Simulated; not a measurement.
**Geometry relaxation of GeBH₂Cl₂**

The run: geometry relaxation of GeBH₂Cl₂, multiplicity 2. Method and program: B3LYP/def2-SVP, UKS.

Figures and captions count atoms from 1; the log counts them from 0 in places.

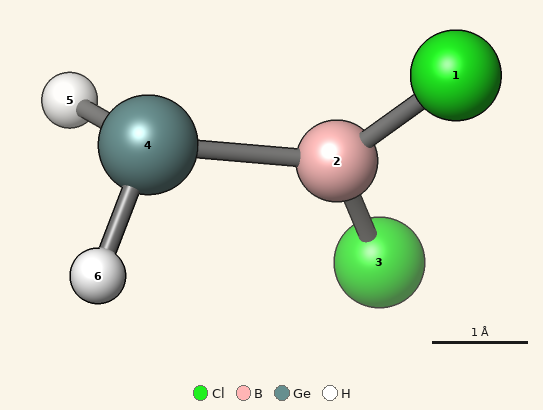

Fig. 1: The starting structure (ball-and-stick view, seen at a tilt; atoms are numbered from 1 in the order of the input). Sticks mark near contacts. Bond lengths as drawn: B–Cl 1.74 Å, B–Ge 2.07 Å and Ge–H 1.54 Å.

Input file:
```yaml
crystal:
  periodic: [false, false, false]
  atoms:
    - {symbol: Cl, position_ang: [1.749500, -1.428200, 1.208700]}
    - {symbol: B, position_ang: [0.206400, -1.021900, 0.511500]}
    - {symbol: Cl, position_ang: [-1.082400, -2.191800, 0.604700]}
    - {symbol: Ge, position_ang: [-0.123100, 0.798500, -0.412200]}
    - {symbol: H, position_ang: [-0.556200, 0.560600, -1.868300]}
    - {symbol: H, position_ang: [-1.266100, 1.534300, 0.306700]}
basis:
  gaussian:
    orbitals: def2-SVP
magnetization:
  spin_polarized: true
  initial_magnetization: 1
hamiltonian:
  xc: {name: B3LYP}
relax: {}
```

Run on 1 thread of Intel Xeon @ 2.50GHz (Skylake/Cascade Lake), 12 GiB of memory available, shared host.

Launched with:
```bash
dft run molecule.yaml --threads 1 --pin off --max-ram 3480MiB --events-out events.jsonl --progress --plain --runs-dir runs
```

Output:
```
The last accepted step is kept in runs//last_step.txt (removed where the run ends without a failure and the disk answers)
Functional definition: B3LYP
  name "B3LYP"
  parameter a0 = 0.2
  parameter ax = 0.72
  parameter ac = 0.81
  exchange = (1 - a0 - ax)*slater_x + ax*b88_x + a0*exact_x
  correlation = (1 - ac)*vwn_rpa_c + ac*lyp_c
960 factors; integrals over basis functions are off by at most 2.7e-4 eV
mean field evaluation 1: about -82259.1030 eV, gradient 1.2e1 eV
mean field evaluation 2: about -82259.3379 eV, gradient 1.1e1 eV
mean field evaluation 4: about -82259.7159 eV, gradient 6.5e-1 eV
mean field evaluation 8: about -82259.7405 eV, gradient 1.3e-2 eV
mean field evaluation 16: about -82259.7405 eV, gradient 4.0e-5 eV
mean field -82259.74052201 eV, -3022.9897065291 hartree, gradient 4.0e-5 eV, S^2 0.751238; 0 other end points of the search recorded, 0 dependent functions left out
the calculation of the forces begins
reference -82259.74076254 eV, -3022.9897153686 hartree; 37, 36 occupied and 55, 56 virtual orbitals, 960 factors
relax step   1: F+E_penalty+E_count = -82259.74052201 eV  Δ(F+E_penalty+E_count) = +0.000e0 eV  max|allowed force component| = 3.446e-1 eV/Å  Δτ_max = 0.0000 Å  (28 SCF iters, accepted)
these checks for a lower state are left out or cut short: starts, cluster_reference, orbital_swaps, neighbouring_geometries, increment
960 factors; integrals over basis functions are off by at most 3.0e-4 eV
mean field -82259.75569612 eV, -3022.9902641675 hartree, gradient 1.9e-5 eV, S^2 0.751289; 0 other end points of the search recorded, 0 dependent functions left out
[... from here on the field's lines of each further geometry are left out, up to the last ...]
relax step   2: F+E_penalty+E_count = -82259.75569612 eV  Δ(F+E_penalty+E_count) = -1.517e-2 eV  max|allowed force component| = 1.792e-1 eV/Å  Δτ_max = 0.0473 Å  (32 SCF iters, accepted)
relax step   3: F+E_penalty+E_count = -82259.75856554 eV  Δ(F+E_penalty+E_count) = -2.869e-3 eV  max|allowed force component| = 6.961e-2 eV/Å  Δτ_max = 0.0177 Å  (34 SCF iters, accepted)
relax step   4: F+E_penalty+E_count = -82259.75865874 eV  Δ(F+E_penalty+E_count) = -9.320e-5 eV  max|allowed force component| = 3.695e-2 eV/Å  Δτ_max = 0.0059 Å  (28 SCF iters, accepted)
relax step   5: F+E_penalty+E_count = -82259.75969898 eV  Δ(F+E_penalty+E_count) = -1.040e-3 eV  max|allowed force component| = 3.593e-2 eV/Å  Δτ_max = 0.0482 Å  (31 SCF iters, accepted)
relax step   6: F+E_penalty+E_count = -82259.77962178 eV  Δ(F+E_penalty+E_count) = -1.992e-2 eV  max|allowed force component| = 1.609e-1 eV/Å  Δτ_max = 0.1999 Å  (33 SCF iters, accepted)
relax step   7: F+E_penalty+E_count = -82259.78534381 eV  Δ(F+E_penalty+E_count) = -5.722e-3 eV  max|allowed force component| = 1.052e-1 eV/Å  Δτ_max = 0.0248 Å  (34 SCF iters, accepted)
relax step   8: F+E_penalty+E_count = -82259.83074924 eV  Δ(F+E_penalty+E_count) = -4.541e-2 eV  max|allowed force component| = 9.921e-2 eV/Å  Δτ_max = 0.1963 Å  (33 SCF iters, accepted)
relax step   9: F+E_penalty+E_count = -82259.87377317 eV  Δ(F+E_penalty+E_count) = -4.302e-2 eV  max|allowed force component| = 3.893e-1 eV/Å  Δτ_max = 0.1992 Å  (32 SCF iters, accepted)
relax step  10: F+E_penalty+E_count = -82259.91442680 eV  Δ(F+E_penalty+E_count) = -4.065e-2 eV  max|allowed force component| = 5.973e-1 eV/Å  Δτ_max = 0.1978 Å  (31 SCF iters, accepted)
relax step  11: F+E_penalty+E_count = -82259.99673222 eV  Δ(F+E_penalty+E_count) = -8.231e-2 eV  max|allowed force component| = 1.878e-1 eV/Å  Δτ_max = 0.1988 Å  (32 SCF iters, accepted)
relax step  12: F+E_penalty+E_count = -82260.02242181 eV  Δ(F+E_penalty+E_count) = -2.569e-2 eV  max|allowed force component| = 7.559e-2 eV/Å  Δτ_max = 0.1990 Å  (32 SCF iters, accepted)
relax step  13: F+E_penalty+E_count = -82260.02322335 eV  Δ(F+E_penalty+E_count) = -8.015e-4 eV  max|allowed force component| = 4.718e-2 eV/Å  Δτ_max = 0.0798 Å  (32 SCF iters, accepted)
relax step  14: F+E_penalty+E_count = -82260.02357084 eV  Δ(F+E_penalty+E_count) = -3.475e-4 eV  max|allowed force component| = 6.774e-3 eV/Å  Δτ_max = 0.0288 Å  (32 SCF iters, accepted)
relax step  15: F+E_penalty+E_count = -82260.02343675 eV  Δ(F+E_penalty+E_count) = +1.341e-4 eV  max|allowed force component| = 2.265e-2 eV/Å  Δτ_max = 0.0167 Å  (32 SCF iters, rejected (line search))
the calculation of the forces begins
reference -82260.02381732 eV, -3023.0001174399 hartree; 37, 36 occupied and 55, 56 virtual orbitals, 960 factors
relax step  16: F+E_penalty+E_count = -82260.02358091 eV  Δ(F+E_penalty+E_count) = -1.007e-5 eV  max|allowed force component| = 2.215e-3 eV/Å  Δτ_max = 0.0072 Å  (27 SCF iters, accepted)
960 factors; integrals over basis functions are off by at most 3.2e-4 eV
mean field evaluation 128: about -82260.0235 eV, gradient 6.0e-2 eV
```

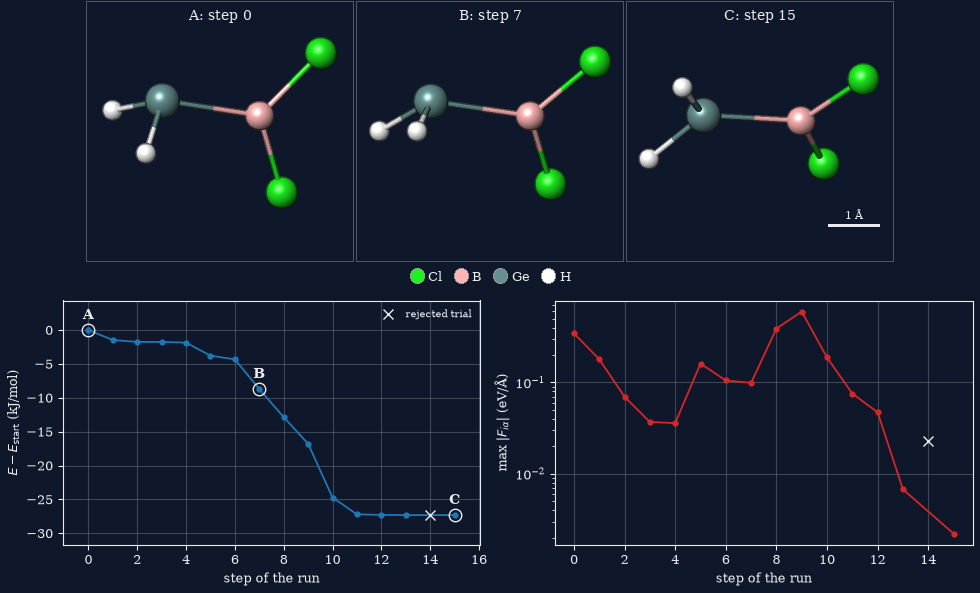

Fig. 2: Frames of the relaxation (ball-and-stick view, seen at a tilt) above the curves, on which the letters mark them (the first geometry is step 0 here and step 1 in the log).

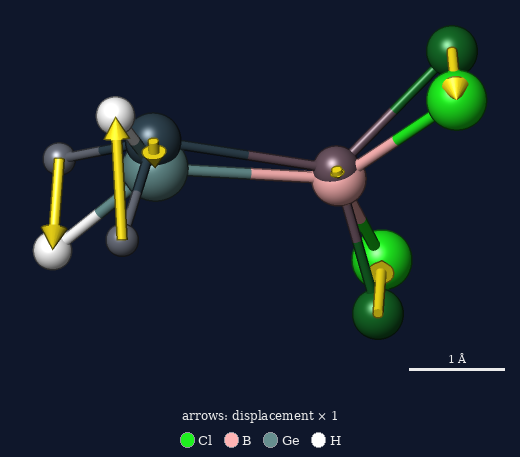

Fig. 3: Start (faint) and end (solid) with the displacements as yellow arrows, at true length (ball-and-stick view, seen at a tilt). The two geometries are laid on each other by the best rigid fit. The atom that moves furthest after the best rigid fit is H6 (1.31 Å). By element the largest moves are H 1.31 Å, Cl 1.01 Å, Ge 0.36 Å, B 0.13 Å. Distances before and after: B2–Ge4 2.068 → 2.012 Å, B2–Cl3 1.743 → 1.764 Å. Among the angles that change: B2–Ge4–H5 109.4° → 121.8°, H5–Ge4–H6 107.9° → 113.3°. The energy falls by 27.3 kJ/mol in 15 geometry steps. Largest force component: 0.34 eV/Å at the start, 0.0022 eV/Å at the end. The line search rejected the trial step at point 14 (counted from 0) and went back. (Atoms are counted from 1 in the order of the input.)

```
mean field -82260.02358091 eV, -3023.0001087519 hartree, gradient 1.6e-5 eV, S^2 0.752437; 1 other end points of the search recorded, 0 dependent functions left out
the calculation of the forces begins
reference -82260.02381732 eV, -3023.0001174399 hartree; 37, 36 occupied and 55, 56 virtual orbitals, 960 factors
Total energy: -82260.02381732 eV, -3023.0001174399 hartree
Atom 0 at     1.196319    -1.059183     1.886009 Å, force    -0.001376    -0.000625    -0.000608 eV/Å
Atom 1 at     0.129946    -1.122160     0.482737 Å, force     0.001162     0.000832    -0.002215 eV/Å
Atom 2 at    -0.410340    -2.685224    -0.129822 Å, force     0.000248     0.000525     0.001448 eV/Å
Atom 3 at    -0.392884     0.572556    -0.467759 Å, force    -0.000506    -0.000453     0.001487 eV/Å
Atom 4 at    -1.474308     0.587891    -1.559106 Å, force     0.000896     0.000339     0.000817 eV/Å
Atom 5 at    -0.120631     1.957620     0.139041 Å, force    -0.000424    -0.000617    -0.000929 eV/Å
Dipole moment:    -0.061431     0.179654    -0.095992 e Å
```

Trajectory as extended XYZ (Å, eV, eV/Å), 16 frames, from step=1 to step=16:
```
6
Properties=species:S:1:pos:R:3:forces:R:3 step=1 energy=-82259.74052
Cl    1.7495   -1.4282    1.2087    0.3446  -0.0986   0.1596
B     0.2064   -1.0219    0.5115    0.1359   0.0983   0.0020
Cl   -1.0824   -2.1918    0.6047   -0.3319  -0.2667   0.0071
Ge   -0.1231    0.7985   -0.4122    0.0769   0.0377   0.0082
H    -0.5562    0.5606   -1.8683   -0.0544   0.0328  -0.2707
H    -1.2661    1.5343    0.3067   -0.1711   0.1964   0.0938
6
Properties=species:S:1:pos:R:3:forces:R:3 step=2 energy=-82259.75570
Cl    1.7704   -1.4531    1.2271    0.1126   0.0053   0.0378
B     0.2220   -1.0422    0.5266   -0.0226   0.1290  -0.0694
Cl   -1.0766   -2.2135    0.6147   -0.1587  -0.1792   0.0268
Ge   -0.1475    0.7860   -0.4147    0.0802   0.0956  -0.0139
H    -0.5629    0.5954   -1.8981   -0.0057  -0.0282   0.0052
H    -1.2773    1.5789    0.2954   -0.0059  -0.0225   0.0135
6
Properties=species:S:1:pos:R:3:forces:R:3 step=3 energy=-82259.75857
Cl    1.7684   -1.4396    1.2228    0.0462  -0.0157   0.0199
B     0.2123   -1.0444    0.5220   -0.0176   0.0696  -0.0237
Cl   -1.0814   -2.2297    0.6199   -0.0367  -0.0473   0.0036
Ge   -0.1403    0.7926   -0.4156    0.0065  -0.0038  -0.0023
H    -0.5587    0.5934   -1.8980   -0.0025   0.0020   0.0060
H    -1.2722    1.5792    0.3000    0.0040  -0.0048  -0.0036
6
Properties=species:S:1:pos:R:3:forces:R:3 step=4 energy=-82259.75866
Cl    1.7696   -1.4395    1.2207    0.0049  -0.0024   0.0153
B     0.2091   -1.0419    0.5263    0.0041   0.0076  -0.0370
Cl   -1.0812   -2.2346    0.6185   -0.0040  -0.0018   0.0080
Ge   -0.1392    0.7935   -0.4155   -0.0086  -0.0060   0.0101
H    -0.5590    0.5930   -1.8973    0.0007  -0.0017   0.0052
H    -1.2711    1.5811    0.2985    0.0029   0.0042  -0.0018
6
Properties=species:S:1:pos:R:3:forces:R:3 step=5 energy=-82259.75970
Cl    1.7539   -1.4234    1.2572    0.0359   0.0094   0.0296
B     0.2092   -1.0413    0.5222    0.0066  -0.0087  -0.0194
Cl   -1.0657   -2.2510    0.5826   -0.0351  -0.0205  -0.0080
Ge   -0.1370    0.7866   -0.4283    0.0234  -0.0043  -0.0095
H    -0.6031    0.5793   -1.8939   -0.0153  -0.0028  -0.0104
H    -1.2292    1.6012    0.3113   -0.0156   0.0269   0.0176
6
Properties=species:S:1:pos:R:3:forces:R:3 step=6 energy=-82259.77962
Cl    1.6909   -1.3503    1.4209   -0.1065   0.0240  -0.0411
B     0.2189   -1.0556    0.5042    0.0146   0.0385   0.0359
Cl   -1.0092   -2.3165    0.4413    0.0734  -0.0019  -0.0337
Ge   -0.1168    0.7538   -0.4919   -0.1609  -0.0217  -0.0128
H    -0.8005    0.5512   -1.8792    0.0390  -0.0057   0.0985
H    -1.0551    1.6689    0.3559    0.1405  -0.0331  -0.0468
6
Properties=species:S:1:pos:R:3:forces:R:3 step=7 energy=-82259.78534
Cl    1.6808   -1.3431    1.4262   -0.0452   0.0261   0.0155
B     0.2126   -1.0507    0.5078    0.0241   0.0125  -0.0069
Cl   -0.9973   -2.3257    0.4216    0.0277  -0.0225  -0.0324
Ge   -0.1211    0.7512   -0.4918   -0.1052  -0.0398  -0.0144
H    -0.8127    0.5387   -1.8695    0.0069   0.0039   0.0543
H    -1.0342    1.6811    0.3568    0.0918   0.0200  -0.0160
6
Properties=species:S:1:pos:R:3:forces:R:3 step=8 energy=-82259.83075
Cl    1.5954   -1.2711    1.5446   -0.0166   0.0491   0.0339
B     0.2047   -1.0567    0.4942   -0.0440  -0.0734   0.0141
Cl   -0.9124   -2.4064    0.2933    0.0717   0.0130  -0.0562
Ge   -0.1397    0.7145   -0.5275   -0.0776  -0.0582   0.0180
H    -0.9659    0.5134   -1.8251   -0.0328   0.0275   0.0268
H    -0.8541    1.7578    0.3716    0.0992   0.0419  -0.0366
6
Properties=species:S:1:pos:R:3:forces:R:3 step=9 energy=-82259.87377
Cl    1.5091   -1.2071    1.6290    0.0560   0.0306   0.1630
B     0.1825   -1.0556    0.4980   -0.2069  -0.3893  -0.1612
Cl   -0.8150   -2.4910    0.1571    0.2353   0.2730   0.0331
Ge   -0.1746    0.6799   -0.5401   -0.1729   0.2129   0.3011
H    -1.0920    0.4676   -1.7638   -0.1052   0.1083  -0.0242
H    -0.6819    1.8578    0.3708    0.1937  -0.2355  -0.3117
6
Properties=species:S:1:pos:R:3:forces:R:3 step=10 energy=-82259.91443
Cl    1.4126   -1.1467    1.7225   -0.0106  -0.0074   0.1359
B     0.1610   -1.0722    0.4980   -0.1838  -0.5973  -0.2152
Cl   -0.6985   -2.5764    0.0342    0.3235   0.4865   0.1529
Ge   -0.2092    0.6380   -0.5432   -0.3133   0.5428   0.3669
H    -1.2326    0.4717   -1.6912   -0.0237   0.1197   0.0220
H    -0.5051    1.9372    0.3308    0.2079  -0.5443  -0.4626
6
Properties=species:S:1:pos:R:3:forces:R:3 step=11 energy=-82259.99673
Cl    1.3188   -1.1065    1.8022   -0.0072  -0.0108   0.0763
B     0.1446   -1.1125    0.4934   -0.0575   0.0260  -0.1219
Cl   -0.5636   -2.6418   -0.0392    0.0831   0.0879   0.0210
Ge   -0.2944    0.6035   -0.5085   -0.0439   0.0675   0.1435
H    -1.3438    0.5426   -1.6316   -0.0590   0.0172  -0.0248
H    -0.3335    1.9661    0.2347    0.0844  -0.1878  -0.0942
6
Properties=species:S:1:pos:R:3:forces:R:3 step=12 energy=-82260.02242
Cl    1.2028   -1.0673    1.8813    0.0063   0.0139   0.0137
B     0.1335   -1.1189    0.4815   -0.0056  -0.0133  -0.0153
Cl   -0.4283   -2.6794   -0.1197    0.0037   0.0188  -0.0056
Ge   -0.3580    0.5784   -0.4940    0.0015   0.0477   0.0567
H    -1.4711    0.5767   -1.5541   -0.0070   0.0084  -0.0113
H    -0.1507    1.9620    0.1561    0.0011  -0.0756  -0.0382
6
Properties=species:S:1:pos:R:3:forces:R:3 step=13 energy=-82260.02322
Cl    1.2001   -1.0631    1.8863    0.0063   0.0035  -0.0004
B     0.1324   -1.1251    0.4843   -0.0299   0.0472  -0.0164
Cl   -0.4064   -2.6870   -0.1316    0.0009  -0.0091  -0.0057
Ge   -0.4207    0.5717   -0.4451    0.0225  -0.0217   0.0140
H    -1.4663    0.5918   -1.5699    0.0016  -0.0076   0.0060
H    -0.1109    1.9633    0.1272   -0.0014  -0.0124   0.0025
6
Properties=species:S:1:pos:R:3:forces:R:3 step=14 energy=-82260.02357
Cl    1.1972   -1.0592    1.8856    0.0017  -0.0030   0.0041
B     0.1298   -1.1228    0.4834   -0.0017   0.0068  -0.0064
Cl   -0.4096   -2.6855   -0.1306    0.0001  -0.0032   0.0021
Ge   -0.3981    0.5718   -0.4629   -0.0013   0.0036  -0.0029
H    -1.4724    0.5887   -1.5611    0.0009  -0.0018   0.0018
H    -0.1188    1.9585    0.1367    0.0003  -0.0024   0.0012
6
Properties=species:S:1:pos:R:3:forces:R:3 step=15 energy=-82260.02344 accepted=F
Cl    1.1940   -1.0585    1.8873    0.0058  -0.0022  -0.0105
B     0.1348   -1.1219    0.4786   -0.0227  -0.0054   0.0210
Cl   -0.4141   -2.6846   -0.1275    0.0122   0.0054  -0.0038
Ge   -0.3855    0.5731   -0.4738   -0.0023   0.0057  -0.0039
H    -1.4764    0.5868   -1.5562    0.0050   0.0005   0.0012
H    -0.1248    1.9566    0.1428    0.0019  -0.0039  -0.0039
6
Properties=species:S:1:pos:R:3:forces:R:3 step=16 energy=-82260.02358
Cl    1.1963   -1.0592    1.8860   -0.0014  -0.0006  -0.0006
B     0.1299   -1.1222    0.4827    0.0012   0.0008  -0.0022
Cl   -0.4103   -2.6852   -0.1298    0.0002   0.0005   0.0014
Ge   -0.3929    0.5726   -0.4678   -0.0005  -0.0005   0.0015
H    -1.4743    0.5879   -1.5591    0.0009   0.0003   0.0008
H    -0.1206    1.9576    0.1390   -0.0004  -0.0006  -0.0009
```

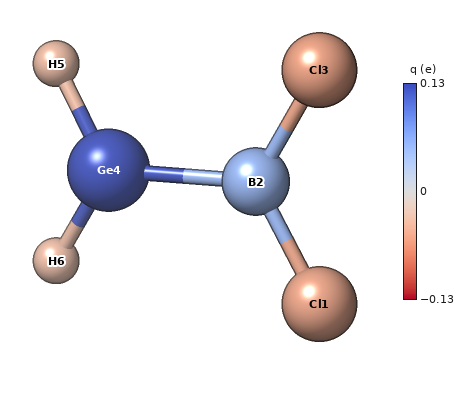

Fig. 4: Mulliken charges, as the colour of each atom (ball-and-stick view, seen at a tilt; atoms are numbered from 1 in the order of the input). By element: Cl −0.05, B +0.05, Ge +0.13 and H −0.04 e.

Results in brief:

| quantity | value |
| --- | --- |
| outcome | converged |
| total energy | −3023.000117 hartree |
| basis functions | 92 |
| largest force | 0.003 eV/Å |
| ⟨S²⟩ | 0.752 |
| SCF solution under orbital rotations | stable |
| dipole moment | 1.02 D |
| wall time | 2.8 min |
| peak memory | 0.32 GiB |
